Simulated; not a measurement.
# Si: what a guessed cell relaxes into, part 2 of 3

Aim: relax a trial structure of Si and see where it ends.

DFT PBE, scalar-relativistic, plane waves, PAW.

## 3. Rough relaxation on the coarse mesh

The input, input.yaml:

```yaml
crystal:
  lattice:
    - [-2.04664814, 2.04664814, 3.36690701]
    - [2.04664814, -2.04664814, 3.36690701]
    - [2.04664814, 2.04664814, -3.36690701]
  atoms:
    - { symbol: Si, position: [0.875, 0.625, 0.25] }
    - { symbol: Si, position: [0.375, 0.625, 0.25] }
    - { symbol: Si, position: [0.375, 0.625, 0.75] }
    - { symbol: Si, position: [0.375, 0.125, 0.75] }
basis:
  ecutwfc: 420
kpoints:
  mp_grid: { grid: [6, 6, 6] }
hamiltonian:
  xc: pbe
scf:
  occupations: { method: gaussian, width: 0.1 }
  lower_state_search: "off"
output:
  forces: true
  stress: true
  eigenvalues: true
relax:
  adjacent_minimum: "off"
  f_tol: 0.04
  max_steps: 70
  cell: { stress_tol: 0.4 }
```

Started as:

```
> dft run input.yaml --threads 1 --pin off --max-ram 2560MiB --backend cpu --events-out ev --progress --plain --runs-dir out
```

The program printed:

```text
Warning: RAYON_NUM_THREADS=1 ignored (pool sized by the plan → 1); use --threads N
Engine: dft, aarch64-unknown-linux-gnu
Pseudopotentials: kind: paw
Pseudopotential: Si, paw, valence charge 4, recommended cutoff 420 eV (normal), Si.paw
Functional definition: PBE
  parameter kappa = 0.804
  parameter beta = 0.06672455060314922
  exchange = pbe_x(kappa = kappa, mu = beta*pi^2/3)
  correlation = pbe_c(beta = beta)
Crystal: 4 atoms, lattice volume = 56.413 Å³
Basis set: ecut = 420 eV, 1095 PW (Γ), exchange–correlation on 60×60×60 points (8 copies of the dense FFT grid, shifted against one another)
Bands: 12, of which v1, the nominal top of the filled ones, is band 8 counted from 1 (7 counted from 0)
Symmetry: 16 space group operations
Space group: I41/amd (ITA 141), of the structure as read, at distance tolerance 3.8e-5 Å
k-points: 30 of 216
Non-local potential: Si, projectors of the file, l = 0: 2, l = 1: 2, l = 2: 2
PAW form: soft (Blöchl's): semilocal exchange-correlation on the pseudo side does not see the compensation charge
PAW one-centre angular grid: Si, 110 points (default); XC on 64 Gauss nodes
Initial density: superposition of atomic densities (neutral atoms: chi_scale 0, normalization atom), corrected by the library's trained network
Initial wavefunctions: pseudopotential atomic-orbital guess
Functional: x = pbe(κ = 0.804, μ = 0.2195149727645171), c = pbe(β = 0.06672455060314922)
SCF iter   1: F=—  HF=-2535.815563 eV  |F-HF|=—  |Δ(HF+E_count)|=         —  Δρ=8.17e-3  dr2=3.85e-2  ethr=1.77e-3  ⟨swp⟩=6.6  Hψ=2780  notcnv=0
preconditioner: auto → Kerker (q_TF=auto, 2.211 Å⁻¹)  [metal: Δε(μ)=0.088 eV  Ē_g=9.166 eV  σ=0.100 eV  W_gap=0.45  n_scr=14 (ndim 8)  ℏωp=19.8 eV  f_vac=0.000  D(μ)=1.17/eV (n_scr^D=10)]
SCF iter   2: F=—  HF=-2535.813491 eV  |F-HF|=—  |Δ(HF+E_count)|=   2.07e-3  Δρ=5.02e-3  dr2=1.43e-2  ethr=2.41e-4  ⟨swp⟩=1.0  Hψ=601  notcnv=0
SCF iter   3: F=—  HF=-2535.814541 eV  |F-HF|=—  |Δ(HF+E_count)|=   1.05e-3  Δρ=7.44e-4  dr2=4.71e-4  ethr=8.91e-5  ⟨swp⟩=2.0  Hψ=612  notcnv=0
SCF iter   4: F=—  HF=-2535.814481 eV  |F-HF|=—  |Δ(HF+E_count)|=   5.99e-5  Δρ=2.88e-4  dr2=4.83e-5  ethr=2.94e-6  ⟨swp⟩=2.1  Hψ=575  notcnv=0
SCF iter   5: F=—  HF=-2535.814546 eV  |F-HF|=—  |Δ(HF+E_count)|=   6.55e-5  Δρ=1.36e-4  dr2=1.03e-5  ethr=3.02e-7  ⟨swp⟩=2.2  Hψ=553  notcnv=0
SCF iter   6: F=—  HF=-2535.814549 eV  |F-HF|=—  |Δ(HF+E_count)|=   2.17e-6  Δρ=2.95e-5  dr2=4.97e-7  ethr=6.46e-8  ⟨swp⟩=2.4  Hψ=561  notcnv=0
SCF iter   7: F=-2535.814549 eV  HF=-2535.814549 eV  |F-HF|=9.79e-10  |Δ(HF+E_count)|=   3.96e-8  Δρ=2.62e-6  dr2=3.90e-9  ethr=6.25e-10  ⟨swp⟩=6.7  Hψ=1971  notcnv=0
SCF 1 converged in 7 iterations: F = -2535.814549 eV  dr2 = 3.90e-9
relax step   1: F+E_penalty+E_count = -2535.81454856 eV  Δ(F+E_penalty+E_count) = +0.000e0 eV  max|allowed force component| = 1.528e-30 eV/Å  Δτ_max = 0.0000 Å  P = +73.386 GPa  Ω = 56.413 Å³  (7 SCF iters, dr2 threshold 1.00e-7 eV, accepted)
Crystal: 4 atoms, lattice volume = 63.793 Å³
Basis set: ecut = 420 eV, 1235 PW (Γ), exchange–correlation on 60×60×60 points (8 copies of the dense FFT grid, shifted against one another)
Initial density: handed on by an earlier stage of this run
Initial wavefunctions: those handed on with the density
iter 1 solved again at ethr=1.34e-3 eV; its pass at ethr=3.10e-3 eV (dr2=2.14e-1 eV) is discarded
SCF iter   1: F=—  HF=-2538.501255 eV  |F-HF|=—  |Δ(HF+E_count)|=         —  Δρ=1.29e-2  dr2=2.11e-1  ethr=1.34e-3  ⟨swp⟩=1.0  Hψ=2897  notcnv=0
preconditioner: auto → Kerker (q_TF=auto, 2.167 Å⁻¹)  [metal: Δε(μ)=0.064 eV  Ē_g=8.571 eV  σ=0.100 eV  W_gap=0.32  n_scr=14 (ndim 8)  ℏωp=18.6 eV  f_vac=0.000  D(μ)=1.12/eV (n_scr^D=8)]
SCF iter   2: F=—  HF=-2538.443492 eV  |F-HF|=—  |Δ(HF+E_count)|=   5.78e-2  Δρ=7.45e-3  dr2=7.67e-2  ethr=1.32e-3  ⟨swp⟩=1.0  Hψ=360  notcnv=0
SCF iter   3: F=—  HF=-2538.419064 eV  |F-HF|=—  |Δ(HF+E_count)|=   2.44e-2  Δρ=1.68e-3  dr2=2.55e-3  ethr=4.79e-4  ⟨swp⟩=2.3  Hψ=680  notcnv=0
SCF iter   4: F=—  HF=-2538.420824 eV  |F-HF|=—  |Δ(HF+E_count)|=   1.76e-3  Δρ=4.78e-4  dr2=2.07e-4  ethr=1.59e-5  ⟨swp⟩=2.2  Hψ=584  notcnv=0
SCF iter   5: F=—  HF=-2538.420843 eV  |F-HF|=—  |Δ(HF+E_count)|=   1.93e-5  Δρ=1.13e-4  dr2=4.96e-6  ethr=1.29e-6  ⟨swp⟩=2.0  Hψ=560  notcnv=0
SCF iter   6: F=-2538.420863 eV  HF=-2538.420863 eV  |F-HF|=3.49e-7  |Δ(HF+E_count)|=   1.91e-5  Δρ=1.97e-5  dr2=2.46e-7  ethr=2.50e-9  ⟨swp⟩=8.2  Hψ=2214  notcnv=0
SCF 2 converged in 6 iterations: F = -2538.420863 eV  dr2 = 2.46e-7
relax step   2: F+E_penalty+E_count = -2538.42086289 eV  Δ(F+E_penalty+E_count) = -2.606e0 eV  max|allowed force component| = 2.564e-30 eV/Å  Δτ_max = 0.0000 Å  P = +40.344 GPa  Ω = 63.793 Å³  energy of the carried Pulay correction = -1.847e-3 eV  (6 SCF iters, dr2 threshold 4.00e-7 eV, accepted)
Crystal: 4 atoms, lattice volume = 72.482 Å³
Basis set: ecut = 420 eV, 1413 PW (Γ), exchange–correlation on 60×60×60 points (8 copies of the dense FFT grid, shifted against one another)
iter 1 solved again at ethr=1.10e-3 eV; its pass at ethr=3.10e-3 eV (dr2=1.76e-1 eV) is discarded
SCF iter   1: F=—  HF=-2540.008681 eV  |F-HF|=—  |Δ(HF+E_count)|=         —  Δρ=1.05e-2  dr2=1.74e-1  ethr=1.10e-3  ⟨swp⟩=1.0  Hψ=2940  notcnv=0
preconditioner: auto → Kerker (q_TF=auto, 2.121 Å⁻¹)  [metal: Δε(μ)=0.060 eV  Ē_g=8.054 eV  σ=0.100 eV  W_gap=0.32  n_scr=14 (ndim 8)  ℏωp=17.4 eV  f_vac=0.002  D(μ)=1.24/eV (n_scr^D=10)]
SCF iter   2: F=—  HF=-2539.963146 eV  |F-HF|=—  |Δ(HF+E_count)|=   4.55e-2  Δρ=6.13e-3  dr2=6.56e-2  ethr=1.09e-3  ⟨swp⟩=1.0  Hψ=360  notcnv=0
SCF iter   3: F=—  HF=-2539.943542 eV  |F-HF|=—  |Δ(HF+E_count)|=   1.96e-2  Δρ=1.49e-3  dr2=2.60e-3  ethr=4.10e-4  ⟨swp⟩=2.3  Hψ=669  notcnv=0
SCF iter   4: F=—  HF=-2539.945788 eV  |F-HF|=—  |Δ(HF+E_count)|=   2.25e-3  Δρ=4.09e-4  dr2=1.53e-4  ethr=1.62e-5  ⟨swp⟩=2.1  Hψ=584  notcnv=0
SCF iter   5: F=—  HF=-2539.945847 eV  |F-HF|=—  |Δ(HF+E_count)|=   5.85e-5  Δρ=1.07e-4  dr2=5.61e-6  ethr=9.56e-7  ⟨swp⟩=2.1  Hψ=578  notcnv=0
SCF iter   6: F=-2539.945878 eV  HF=-2539.945877 eV  |F-HF|=5.06e-7  |Δ(HF+E_count)|=   3.04e-5  Δρ=1.64e-5  dr2=2.00e-7  ethr=2.50e-9  ⟨swp⟩=5.9  Hψ=2339  notcnv=0
SCF 3 converged in 6 iterations: F = -2539.945878 eV  dr2 = 2.00e-7
relax step   3: F+E_penalty+E_count = -2539.94587761 eV  Δ(F+E_penalty+E_count) = -1.525e0 eV  max|allowed force component| = 3.051e-30 eV/Å  Δτ_max = 0.0000 Å  P = +17.609 GPa  Ω = 72.482 Å³  energy of the carried Pulay correction = -3.760e-3 eV  (6 SCF iters, dr2 threshold 4.00e-7 eV, accepted)
Crystal: 4 atoms, lattice volume = 82.296 Å³
Basis set: ecut = 420 eV, 1637 PW (Γ), exchange–correlation on 60×60×60 points (8 copies of the dense FFT grid, shifted against one another)
iter 1 solved again at ethr=8.30e-4 eV; its pass at ethr=3.10e-3 eV (dr2=1.33e-1 eV) is discarded
SCF iter   1: F=—  HF=-2540.592301 eV  |F-HF|=—  |Δ(HF+E_count)|=         —  Δρ=8.31e-3  dr2=1.31e-1  ethr=8.30e-4  ⟨swp⟩=1.0  Hψ=2970  notcnv=0
preconditioner: auto → none  [insulator: Δε(μ)=0.125 eV  Ē_g=7.548 eV  σ=0.100 eV  W_gap=0.62  n_scr=14 (ndim 8)  ℏωp=16.4 eV  f_vac=0.008  D(μ)=1.14/eV (n_scr^D=8)  ε∞_Penn≈5.7]
SCF iter   2: F=—  HF=-2540.547128 eV  |F-HF|=—  |Δ(HF+E_count)|=   4.52e-2  Δρ=1.89e-3  dr2=3.54e-3  ethr=8.20e-4  ⟨swp⟩=2.7  Hψ=705  notcnv=0
SCF iter   3: F=—  HF=-2540.546919 eV  |F-HF|=—  |Δ(HF+E_count)|=   2.09e-4  Δρ=7.35e-4  dr2=4.11e-4  ethr=2.21e-5  ⟨swp⟩=2.2  Hψ=616  notcnv=0
SCF iter   4: F=—  HF=-2540.547078 eV  |F-HF|=—  |Δ(HF+E_count)|=   1.59e-4  Δρ=4.28e-5  dr2=2.00e-6  ethr=2.57e-6  ⟨swp⟩=2.2  Hψ=564  notcnv=0
SCF iter   5: F=—  HF=-2540.547084 eV  |F-HF|=—  |Δ(HF+E_count)|=   6.04e-6  Δρ=1.15e-5  dr2=7.21e-8  ethr=2.50e-9  ⟨swp⟩=7.5  Hψ=2214  notcnv=0
SCF iter   6: F=-2540.547084 eV  HF=-2540.547084 eV  |F-HF|=3.91e-10  |Δ(HF+E_count)|=   1.38e-7  Δρ=1.39e-6  dr2=1.14e-9  ethr=4.51e-10  ⟨swp⟩=2.1  Hψ=1320  notcnv=0
SCF 4 converged in 6 iterations: F = -2540.547084 eV  dr2 = 1.14e-9
relax step   4: F+E_penalty+E_count = -2540.54708430 eV  Δ(F+E_penalty+E_count) = -6.012e-1 eV  max|allowed force component| = 1.430e-30 eV/Å  Δτ_max = 0.0000 Å  P = +3.381 GPa  Ω = 82.296 Å³  energy of the carried Pulay correction = -5.637e-3 eV  (6 SCF iters, dr2 threshold 4.00e-7 eV, accepted)
Crystal: 4 atoms, lattice volume = 85.744 Å³
Basis set: ecut = 420 eV, 1653 PW (Γ), exchange–correlation on 60×60×60 points (8 copies of the dense FFT grid, shifted against one another)
iter 1 solved again at ethr=7.00e-5 eV; its pass at ethr=3.10e-3 eV (dr2=1.12e-2 eV) is discarded
SCF iter   1: F=—  HF=-2540.589638 eV  |F-HF|=—  |Δ(HF+E_count)|=         —  Δρ=2.49e-3  dr2=1.15e-2  ethr=7.00e-5  ⟨swp⟩=1.0  Hψ=2837  notcnv=0
preconditioner: auto → Kerker (q_TF=auto, 2.062 Å⁻¹)  [metal: Δε(μ)=0.072 eV  Ē_g=7.409 eV  σ=0.100 eV  W_gap=0.38  n_scr=14 (ndim 8)  ℏωp=16.0 eV  f_vac=0.001  D(μ)=1.36/eV (n_scr^D=10)]
SCF iter   2: F=—  HF=-2540.586794 eV  |F-HF|=—  |Δ(HF+E_count)|=   2.84e-3  Δρ=1.48e-3  dr2=4.50e-3  ethr=7.00e-5  ⟨swp⟩=1.0  Hψ=360  notcnv=0
SCF iter   3: F=—  HF=-2540.585461 eV  |F-HF|=—  |Δ(HF+E_count)|=   1.33e-3  Δρ=3.50e-4  dr2=1.91e-4  ethr=2.81e-5  ⟨swp⟩=2.8  Hψ=614  notcnv=0
SCF iter   4: F=—  HF=-2540.585639 eV  |F-HF|=—  |Δ(HF+E_count)|=   1.77e-4  Δρ=1.01e-4  dr2=1.34e-5  ethr=1.20e-6  ⟨swp⟩=2.1  Hψ=539  notcnv=0
SCF iter   5: F=—  HF=-2540.585648 eV  |F-HF|=—  |Δ(HF+E_count)|=   8.89e-6  Δρ=2.89e-5  dr2=5.64e-7  ethr=8.39e-8  ⟨swp⟩=2.1  Hψ=580  notcnv=0
SCF iter   6: F=-2540.585651 eV  HF=-2540.585651 eV  |F-HF|=6.17e-8  |Δ(HF+E_count)|=   3.43e-6  Δρ=4.34e-6  dr2=1.78e-8  ethr=2.50e-9  ⟨swp⟩=7.0  Hψ=2108  notcnv=0
SCF 5 converged in 6 iterations: F = -2540.585651 eV  dr2 = 1.78e-8
relax step   5: F+E_penalty+E_count = -2540.58565122 eV  Δ(F+E_penalty+E_count) = -3.857e-2 eV  max|allowed force component| = 6.903e-30 eV/Å  Δτ_max = 0.0000 Å  P = +0.103 GPa  Ω = 85.744 Å³  energy of the carried Pulay correction = -6.230e-3 eV  (6 SCF iters, dr2 threshold 4.00e-7 eV, accepted)
Basis set: ecut = 420 eV, 1653 PW (Γ), exchange–correlation on 72×72×72 points (8 copies of the dense FFT grid, shifted against one another)
Initial wavefunctions: pseudopotential atomic-orbital guess (no wavefunctions were taken with the density)
iter 1 solved again at ethr=5.63e-7 eV; its pass at ethr=3.10e-3 eV (dr2=9.01e-5 eV) is discarded
SCF iter   1: F=—  HF=-2540.630445 eV  |F-HF|=—  |Δ(HF+E_count)|=         —  Δρ=6.09e-4  dr2=3.50e-5  ethr=5.63e-7  ⟨swp⟩=3.2  Hψ=3704  notcnv=0
preconditioner: auto → Kerker (q_TF=auto, 2.062 Å⁻¹)  [metal: Δε(μ)=0.019 eV  Ē_g=7.419 eV  σ=0.100 eV  W_gap=0.11  n_scr=14 (ndim 8)  ℏωp=16.0 eV  f_vac=0.000  D(μ)=1.43/eV (n_scr^D=10)]
SCF iter   2: F=—  HF=-2540.630712 eV  |F-HF|=—  |Δ(HF+E_count)|=   2.67e-4  Δρ=3.26e-4  dr2=1.13e-5  ethr=2.19e-7  ⟨swp⟩=2.5  Hψ=591  notcnv=0
SCF iter   3: F=—  HF=-2540.630825 eV  |F-HF|=—  |Δ(HF+E_count)|=   1.13e-4  Δρ=1.23e-5  dr2=2.13e-7  ethr=7.05e-8  ⟨swp⟩=2.0  Hψ=602  notcnv=0
SCF iter   4: F=—  HF=-2540.630827 eV  |F-HF|=—  |Δ(HF+E_count)|=   2.26e-6  Δρ=2.71e-6  dr2=1.27e-8  ethr=1.33e-9  ⟨swp⟩=2.4  Hψ=618  notcnv=0
SCF iter   5: F=-2540.630827 eV  HF=-2540.630827 eV  |F-HF|=2.72e-9  |Δ(HF+E_count)|=   1.30e-8  Δρ=9.53e-7  dr2=1.48e-9  ethr=1.60e-11  ⟨swp⟩=5.7  Hψ=1636  notcnv=0
SCF 6 converged in 5 iterations: F = -2540.630827 eV  dr2 = 1.48e-9
relax step   6: F+E_penalty+E_count = -2540.63082692 eV  Δ(F+E_penalty+E_count) = -4.518e-2 eV  max|allowed force component| = 7.297e-30 eV/Å  Δτ_max = 0.0000 Å  P = +0.514 GPa  Ω = 85.744 Å³  stress off target by 7.07e-1 GPa  SCF on the basis re-selected at this cell (its energy is not comparable with the rows above)  (5 SCF iters)
basis re-selected at this cell: Δ(F+E_penalty+E_count) = -4.518e-2 eV, ΔP = +0.411 GPa vs the last step (what re-selecting the basis moved, of the pressure what is left beyond the Pulay correction that the steps carried, after the strain that the cell walked since its last selection, with what the two solves' SCF thresholds leave and, on support functions, any second-order correction that the steps lacked; it is no measure of the basis error at this ecutwfc). The dense FFT grid was sized anew with the basis: this SCF ran on 36×36×36 points, the steps before it on 30×30×30, so part of this shift can come from that change (see relax.cell in the input reference). This SCF's stress stands 7.07e-1 GPa from its target on what of the cell is left free (relax.cell.stress_tol is 4.00e-1 GPa) and its largest allowed force component is 7.30e-30 eV/Å (relax.f_tol is 4.00e-2 eV/Å): not within both, so this SCF does not close the relaxation
Crystal: 4 atoms, lattice volume = 86.316 Å³
Basis set: ecut = 420 eV, 1657 PW (Γ), exchange–correlation on 72×72×72 points (8 copies of the dense FFT grid, shifted against one another)
iter 1 solved again at ethr=3.22e-6 eV; its pass at ethr=3.10e-3 eV (dr2=5.16e-4 eV) is discarded
SCF iter   1: F=—  HF=-2540.633042 eV  |F-HF|=—  |Δ(HF+E_count)|=         —  Δρ=6.92e-4  dr2=5.82e-4  ethr=3.22e-6  ⟨swp⟩=2.5  Hψ=2897  notcnv=0
preconditioner: auto → Kerker (q_TF=auto, 2.060 Å⁻¹)  [metal: Δε(μ)=0.069 eV  Ē_g=7.389 eV  σ=0.100 eV  W_gap=0.37  n_scr=14 (ndim 8)  ℏωp=16.0 eV  f_vac=0.000  D(μ)=1.53/eV (n_scr^D=10)]
SCF iter   2: F=—  HF=-2540.632909 eV  |F-HF|=—  |Δ(HF+E_count)|=   1.33e-4  Δρ=4.02e-4  dr2=2.13e-4  ethr=3.22e-6  ⟨swp⟩=1.0  Hψ=360  notcnv=0
SCF iter   3: F=—  HF=-2540.632834 eV  |F-HF|=—  |Δ(HF+E_count)|=   7.56e-5  Δρ=6.20e-5  dr2=5.78e-6  ethr=1.33e-6  ⟨swp⟩=2.4  Hψ=613  notcnv=0
SCF iter   4: F=—  HF=-2540.632838 eV  |F-HF|=—  |Δ(HF+E_count)|=   4.38e-6  Δρ=1.98e-5  dr2=6.64e-7  ethr=3.61e-8  ⟨swp⟩=2.3  Hψ=559  notcnv=0
SCF iter   5: F=-2540.632838 eV  HF=-2540.632838 eV  |F-HF|=9.50e-8  |Δ(HF+E_count)|=   4.03e-7  Δρ=5.57e-6  dr2=2.95e-8  ethr=2.50e-9  ⟨swp⟩=6.4  Hψ=1928  notcnv=0
SCF 7 converged in 5 iterations: F = -2540.632838 eV  dr2 = 2.95e-8
relax step   7: F+E_penalty+E_count = -2540.63283839 eV  Δ(F+E_penalty+E_count) = -2.011e-3 eV  max|allowed force component| = 1.972e-30 eV/Å  Δτ_max = 0.0000 Å  P = +0.008 GPa  Ω = 86.316 Å³  energy of the carried Pulay correction = -6.862e-5 eV  (5 SCF iters, dr2 threshold 4.00e-7 eV, accepted)
iter 1 solved again at ethr=4.55e-7 eV; its pass at ethr=3.10e-3 eV (dr2=7.27e-5 eV) is discarded
SCF iter   1: F=—  HF=-2540.632917 eV  |F-HF|=—  |Δ(HF+E_count)|=         —  Δρ=7.90e-6  dr2=3.33e-8  ethr=4.55e-7  ⟨swp⟩=3.3  Hψ=3714  notcnv=0
eigensolver tolerance schedule: the retry pair's looser diagonalisation over-reported the residual by 2179.95 of it (diagonalisation noise at 0.47 of the residual, at the tolerance the schedule requests for it); recorded, not acted on — ethr = c·dr2/N_el stays at c = 1.0e-1
preconditioner: auto → Kerker (q_TF=auto, 2.060 Å⁻¹)  [metal: Δε(μ)=0.061 eV  Ē_g=7.391 eV  σ=0.100 eV  W_gap=0.33  n_scr=14 (ndim 8)  ℏωp=16.0 eV  f_vac=0.000  D(μ)=1.54/eV (n_scr^D=10)]
SCF iter   2: F=—  HF=-2540.632907 eV  |F-HF|=—  |Δ(HF+E_count)|=   9.17e-6  Δρ=4.70e-6  dr2=1.52e-8  ethr=2.08e-10  ⟨swp⟩=3.1  Hψ=753  notcnv=0
SCF iter   3: F=-2540.632908 eV  HF=-2540.632908 eV  |F-HF|=3.67e-9  |Δ(HF+E_count)|=   8.63e-8  Δρ=1.01e-6  dr2=1.75e-9  ethr=1.60e-11  ⟨swp⟩=4.3  Hψ=1949  notcnv=0
SCF 8 converged in 3 iterations: F = -2540.632908 eV  dr2 = 1.75e-9
relax step   8: F+E_penalty+E_count = -2540.63290752 eV  Δ(F+E_penalty+E_count) = -6.913e-5 eV  max|allowed force component| = 6.903e-31 eV/Å  Δτ_max = 0.0000 Å  P = +0.008 GPa  Ω = 86.316 Å³  stress off target by 9.96e-2 GPa  SCF on the basis re-selected at this cell (its energy is not comparable with the rows above)  (3 SCF iters)
basis re-selected at this cell: Δ(F+E_penalty+E_count) = -6.913e-5 eV, ΔP = +0.000 GPa vs the last step (what re-selecting the basis moved, of the pressure what is left beyond the Pulay correction that the steps carried, after the strain that the cell walked since its last selection, with what the two solves' SCF thresholds leave and, on support functions, any second-order correction that the steps lacked; it is no measure of the basis error at this ecutwfc). This SCF's stress stands 9.96e-2 GPa from its target on what of the cell is left free (relax.cell.stress_tol is 4.00e-1 GPa) and its largest allowed force component is 6.90e-31 eV/Å (relax.f_tol is 4.00e-2 eV/Å): within both
SCF converged after 3 iterations
Free energy (F): -2540.632908 eV
Harris-Foulkes:  -2540.632908 eV  (|F-HF|=3.67e-9)
Internal energy: -2540.625210 eV  (E = F + TS)
E sigma→0 (E₀):  -2540.629059 eV
Entropy (-TS):   -0.007698 eV (-1.924 meV/atom)
Fermi energy:    5.381301 eV
--- Per-component energies (eV) ---
  E_band       = 4.962345
  E_kinetic    = 160.811840
  E_local      = -171.469983  (includes V_loc(G=0)·N_el)
  E_nonlocal   = 102.517404
  E_hartree    = 54.098997
  E_xc         = -220.489164
  E_vxc        = -186.494876  (∫ρ·V_xc dr)
  E_paw        = -2049.708079  (= ΣΔE_a)
  E_vpaw       = -8.600552  (= ΣTr[D̂ρ^β])
  E_aug_tail   = 0.000028  (compensation charges beyond the density's cutoff)
  E_ewald      = -416.386254
  E_smearing   = -0.007698  (= −TS)
  E_closure    = -0.000000  (closes the sum)
  Σ components = -2540.632908   (vs F -2540.632908, Δ=0.00e0)
--- Forces (eV/Å), atoms counted from 1 ---
  atom   1  Si     0.00000000    -0.00000000     0.00000000
  atom   2  Si     0.00000000     0.00000000     0.00000000
  atom   3  Si     0.00000000     0.00000000     0.00000000
  atom   4  Si     0.00000000     0.00000000    -0.00000000
  max |Σ_I F_I| component: 1.97e-30 eV/Å
--- Stress (GPa, compression-positive) ---
        0.061804       0.000000      -0.000000
        0.000000       0.061804      -0.000000
        0.000000      -0.000000      -0.099593
  P = ⅓ Tr σ = 0.0080 GPa (0.080 kbar)
--- Band table (eV; the first three rows and the last of 30) ---
  k-point 0: bands = ["-7.1927", "-1.4050", "0.5402", "1.6373", "1.6373", "2.0905", "2.4270", "2.4270", "4.2308", "5.7229", "6.8634", "9.2494"]
  k-point 1: bands = ["-6.9374", "-2.2153", "-0.0336", "0.4122", "2.0653", "2.1341", "3.3327", "3.7274", "4.6477", "5.3636", "7.8590", "9.8278"]
  k-point 2: bands = ["-6.1975", "-3.6529", "-0.6739", "-0.4987", "1.6270", "2.1044", "4.9261", "5.6325", "5.6745", "6.0320", "8.9800", "9.9640"]
  k-point 29: bands = ["-5.2690", "-5.2690", "-0.1506", "-0.1506", "1.4716", "1.4716", "6.6916", "6.6916", "7.0933", "7.0933", "8.0219", "8.0219"]
--- Relaxed structure (6 steps of the walk, 6 accepted, 2 SCFs on fresh bases) ---
  F+E_penalty+E_count = -2540.63290752 eV   max|allowed force component| = 6.903e-31 eV/Å   (the final SCF, on the basis selected at the relaxed cell)
  cell:  # Å, volume = 86.3156 Å³
    - [-2.401378095327015, 2.401378095327015, 3.742037066399356]
    - [2.401378095327015, -2.401378095327015, 3.742037066399356]
    - [2.401378095327015, 2.401378095327015, -3.742037066399356]
  atoms:
    - { symbol: Si, position: [0.875, 0.625, 0.24999999999999997] }
    - { symbol: Si, position: [0.375, 0.6250000000000001, 0.2500000000000001] }
    - { symbol: Si, position: [0.375, 0.625, 0.75] }
    - { symbol: Si, position: [0.3749999999999999, 0.12500000000000003, 0.7499999999999999] }
```

Wall time 16 s (1 thread of Arm Neoverse V1, shared host); peak memory 0.34 GiB.

The steps of the relaxation:

| step | E - E(step 1) (eV/cell) | largest force component (eV/Å) | pressure (GPa) | volume (Å³) |
| --- | --- | --- | --- | --- |
| 1 | 0.0000 | 0.0000 | 73.39 | 56.41 |
| 2 | -2.6063 | 0.0000 | 40.34 | 63.79 |
| 3 | -4.1313 | 0.0000 | 17.61 | 72.48 |
| 4 | -4.7325 | 0.0000 | 3.38 | 82.30 |
| 5 | -4.7711 | 0.0000 | 0.10 | 85.74 |
| 6 | -4.8163 | 0.0000 | 0.51 | 85.74 |
| 7 | -4.8183 | 0.0000 | 0.01 | 86.32 |
| 8 | -4.8184 | 0.0000 | 0.01 | 86.32 |

Step 1 is the start. Steps 6, 8 each repeat the geometry before them on a plane-wave basis chosen anew, so the energy can jump there without any move.

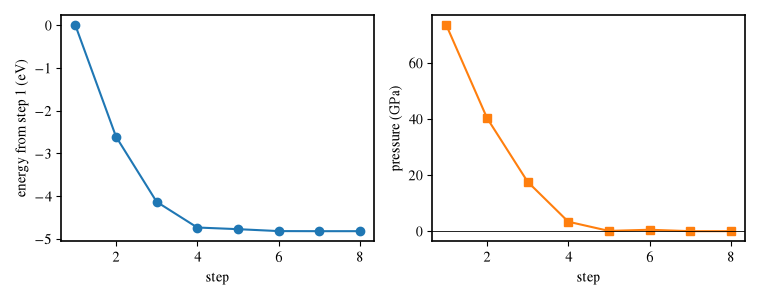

Energy and pressure along the relaxation.

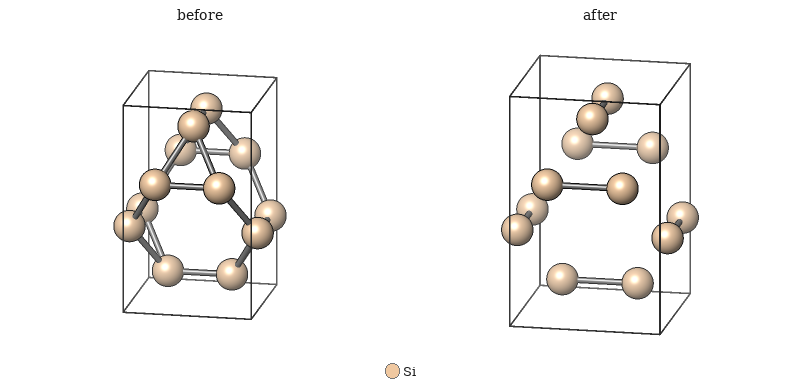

Before and after, at one scale.

Lengths and angles in the start's conventional setting:

|  | before | after | change |
| --- | --- | --- | --- |
| a (Å) | 4.093 | 4.803 | +17.3 % |
| b (Å) | 4.093 | 4.803 | +17.3 % |
| c (Å) | 6.734 | 7.484 | +11.1 % |
| volume (Å³/atom) | 14.10 | 21.58 | +53.0 % |
| shortest distance (Å) | 2.047 | 2.401 | +17.3 % |
| space group (0.01 Å) | I4_1/amd | I4_1/amd | same |

Forces and stress were held to the start's 16 operations: a distortion of lower symmetry was not tested.

[end of part 2 of 3]
